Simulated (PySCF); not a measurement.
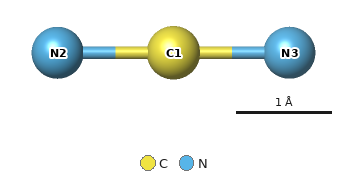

**Figure 1.** The structure (ball-and-stick view, seen on its broad side; atoms are numbered from 1 in the order of the input).

# Run report: CN₂, frequency calculation

- system: CN₂
- method: RKS-based B3LYP, C def2-TZVP, N def2-TZVP; non-relativistic Hamiltonian; density fitting (PySCF 2.14.0)

The input:
```python
from pyscf import gto, scf, dft
mol = gto.M(atom='''
C      0.000000     0.000000     0.000000
N      1.221518     0.000000     0.000000
N     -1.221518     0.000000     0.000000''',
    basis={'C': 'def2-TZVP', 'N': 'def2-TZVP'},
    charge=0, spin=0)
mf = dft.RKS(mol, xc='B3LYP')
mf.grids.atom_grid = (75, 302)
aux = {'C': 'def2-universal-JKFIT', 'N': 'def2-universal-JKFIT'}
mf = mf.density_fit(auxbasis=aux)
mf.conv_tol = 1e-09
mf.diis_space = 10
mf.max_cycle = 60
mf.verbose = 4
mf.kernel()
```

The script is an equivalent of the set-up of the self-consistent field. The run itself was carried out by a driver, which started from the orbitals of the step before it where there was one and computed the further properties.

Run as:
```bash
OMP_NUM_THREADS=2 python axn.py task.json out
```

The program's output:
```
init E= -147.497309519757
  HOMO = -0.304609325881664  LUMO = -0.247377360402602  gap/eV = 1.55736
cycle= 1 E= -147.497309519757  delta_E= 3.69e-13  |g|= 1e-06  |ddm|= 1.31e-06
  HOMO = -0.304609391168754  LUMO = -0.247377428198142  gap/eV = 1.55736
Extra cycle  E= -147.497309519757  delta_E= -1.42e-13  |g|= 1.26e-06  |ddm|= 1.18e-06
converged SCF energy = -147.497309519757
```

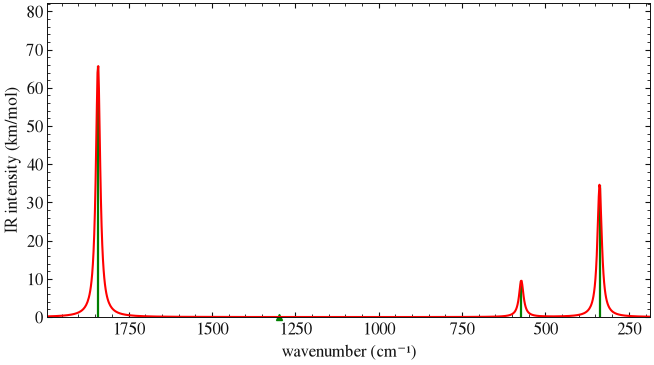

**Figure 2.** Harmonic infrared spectrum, unscaled: sticks (degenerate modes added up, dark ones marked on the axis) with a Lorentzian envelope of 16 cm⁻¹ full width, scaled to the tallest stick. 4 modes from 338 to 1841 cm⁻¹, none imaginary. The strongest line is at 1841 cm⁻¹ (66 km/mol). All modes, in cm⁻¹ (km/mol): 338 (35), 572 (9.5), 1300 (0.0), 1841 (66). The two bends of a linear molecule should be equal; they aren't, because the electronic state found breaks the axial symmetry.

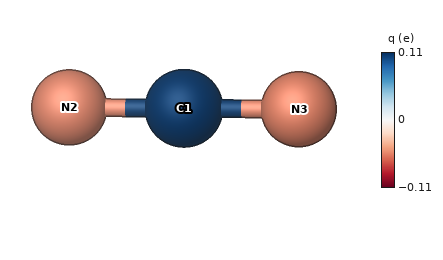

**Figure 3.** Mulliken charges, as the colour of each atom (ball-and-stick view, seen on its broad side; atoms are numbered from 1 in the order of the input). By element: C +0.11 and N −0.05 e.

Results in brief:

```json
{"quantity": "outcome", "value": "converged"}
{"quantity": "total energy", "value": "−147.497310 hartree"}
{"quantity": "HOMO", "value": "−8.29 eV"}
{"quantity": "LUMO", "value": "−6.73 eV"}
{"quantity": "zero-point energy", "value": "0.009229 hartree"}
{"quantity": "dipole moment", "value": "0.00 D"}
{"quantity": "wavenumbers, lowest and highest", "value": "338 and 1841 cm⁻¹"}
{"quantity": "hardware", "value": "2 threads of Arm Neoverse V1, 24 GiB of memory available, shared host"}
{"quantity": "wall time", "value": "9.4 s (CPU time 15 s)"}
{"quantity": "peak memory", "value": "0.83 GiB"}
```

Remarks:

Checks after the run noted: the SCF density has lower symmetry than the nuclear frame.
